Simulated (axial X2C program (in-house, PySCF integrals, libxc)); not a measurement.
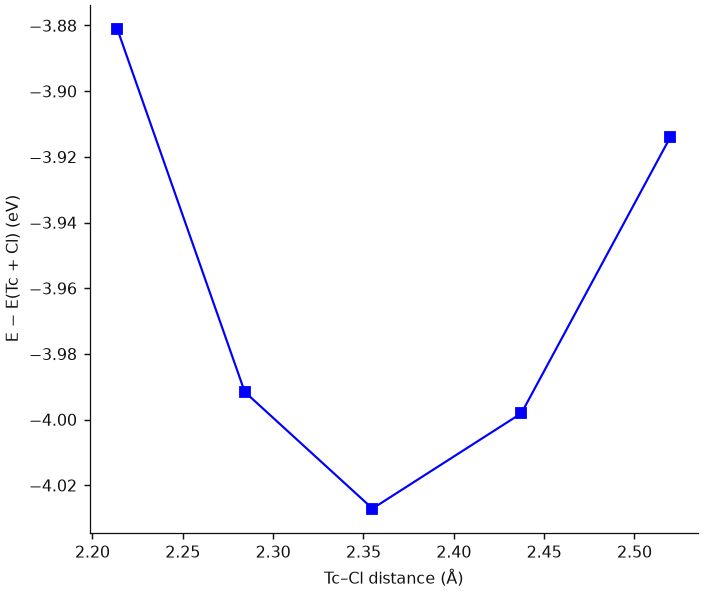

**Figure 1.** Energy at 5 bond lengths, for one set of occupations held fixed; the line joins the points. A polynomial of degree 3 through 5 points gives rₑ = 2.361 Å, ωₑ = 340.8 cm⁻¹ and Bₑ = 0.1171 cm⁻¹. The minimum lies 4.03 eV below Tc + Cl, each computed as one determinant at the same level.

**Relativistic diatomic calculation for TcCl**

System: TcCl, single determinant with Ω = 3.
Method: r2SCAN0, two-component X2C with atomic mean-field Coulomb and Gaunt terms, Tc dyall-cv3z, Cl dyall-av3z (cores contracted) (axial X2C program (in-house, PySCF integrals, libxc)).

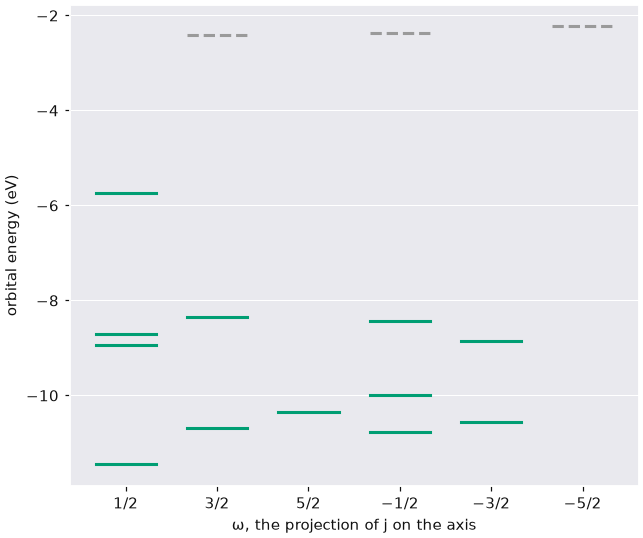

**Figure 2.** Orbital energies near the frontier at 2.35 Å, filled (solid) and empty (dashed). The highest filled spinor (1/2; 46 % Tc s, 29 % Tc p) lies at −5.74 eV, the lowest empty one (3/2; 99 % Tc d) at −2.42 eV.

These pictures come from the run below.

## The input
```
{"zs": [43, 17], "q": 0, "bas": ["dyall-cv3z", "dyall-av3z"], "levels": ["PBE0", "HF", "r2SCAN0"], "cc": true, "r0": 2.27, "thr": -2.0, "nmax": 90, "npts": 10, "nst": 2, "ntry": 6}
```

The line is the task of a batch: nuclear charges, charge, bases, the levels to run, a first guess of the distance and further settings. This report covers r2SCAN0 with spin-orbit coupling. The log is that of the reference distance 2.355 Å.

Launched within a batch (the task file carries these settings):
```bash
python <driver script> task.json out
```

## The program's output
```
two-component X2C + atomic mean field  r2SCAN0
basis functions 212  fitting functions 979  grid points 5080
iter        total energy     max residual
   1      -4745.215392349     1.61e-01
   2      -4745.218319691     2.47e-03
   3      -4745.218338944     8.85e-03
   4      -4745.218440827     1.62e-03
   5      -4745.218448483     3.33e-04
   6      -4745.218451168     3.70e-04
   7      -4745.218451298     6.39e-05
   8      -4745.218451332     1.52e-05
   9      -4745.218451334     7.19e-06
converged
one-electron -6866.84098900  Coulomb 2117.60318972  exact exchange -38.79693791  xc functional -119.30267517  nuclear repulsion 164.25840390  atomic mean-field constant -2.13944287
```

## The points of the curve

| R (Å) | E (hartree) | dipole (D; origin at the first atom, positive when the second is positive) | highest filled (eV) | lowest empty (eV) |
| --- | --- | --- | --- | --- |
| 2.214 | −4745.213081 | −1.45 | −5.39 | −2.30 |
| 2.284 | −4745.217146 | −1.98 | −5.57 | −2.34 |
| 2.355 | −4745.218451 | −2.50 | −5.74 | −2.42 |
| 2.437 | −4745.217385 | −3.11 | −5.92 | −2.51 |
| 2.520 | −4745.214295 | −3.70 | −6.10 | −2.62 |

## Key numbers

- outcome: converged
- bond length rₑ: 2.361 Å
- ωₑ: 340.8 cm⁻¹
- energy at the minimum: −4745.21846 hartree
- depth below the fragments: 4.03 eV
- hardware: 1 thread of Arm Neoverse V2, 24 GiB of memory available, shared host
- wall time: 14 s
- peak memory: 0.91 GiB

## Notes

Caveats: 5 of the 10 points asked for were kept.
